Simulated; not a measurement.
# RbCl and KCl mixed: the bands of RbK₇Cl₈

An alloy of RbCl and KCl with 87.5 % of KCl (RbK₇Cl₈, 16 atoms in one periodic arrangement; its atoms are relaxed, its cell lies between those of the end members). The parent structure has space group Pm3̄m. Each dot is a level of the alloy's cell, equal ones taken together; its area is the share that it holds at that wave vector k of the small cell. Computed with LDA (a plane-wave cutoff of 420 eV and 4 × 4 × 4 k-points). Zero is the highest filled state on the path.

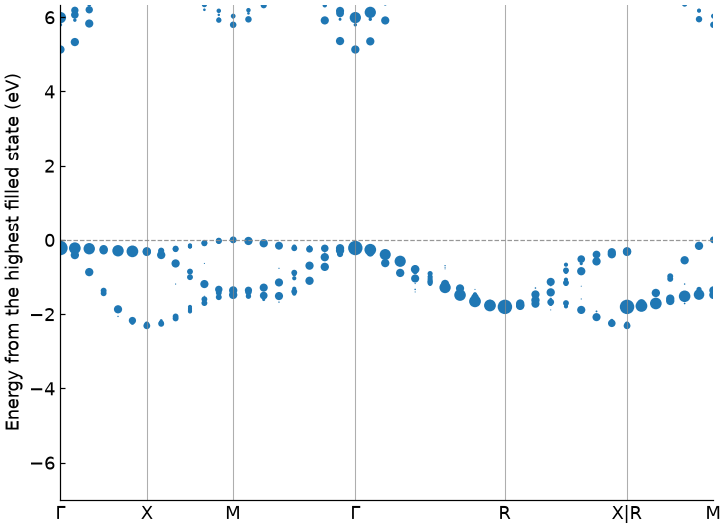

The table counts levels that hold over a fifth of a state; what lies within 0.08 eV is counted together and can hold more than one state. Of the labelled points, Γ has the lowest empty level, at 5.13 eV.

| point | highest filled level (eV) | small-cell states held | lowest empty level (eV) | small-cell states held  |
| --- | --- | --- | --- | --- |
| Γ | −0.22 | 2.96 | 5.13 | 0.98 |
| X | −0.31 | 1.98 | over 6.3 | – |
| M | 0.00 | 0.99 | 5.79 | 0.61 |
| R | −1.81 | 2.98 | over 6.3 | – |

One arrangement and one direction of each kind are shown; averaging over many would merge split levels into broadened bands. The functional's gaps are too small as a rule. Spin–orbit coupling is left out.

The run (SCF, states at listed k-points, fields at the nuclei and DOS, LDA, K7RbCl8, 16 atoms, k-mesh 4×4×4, cutoff 420 eV) took 11 s on 8 threads of AMD EPYC 7B13 (Zen 3), shared host.
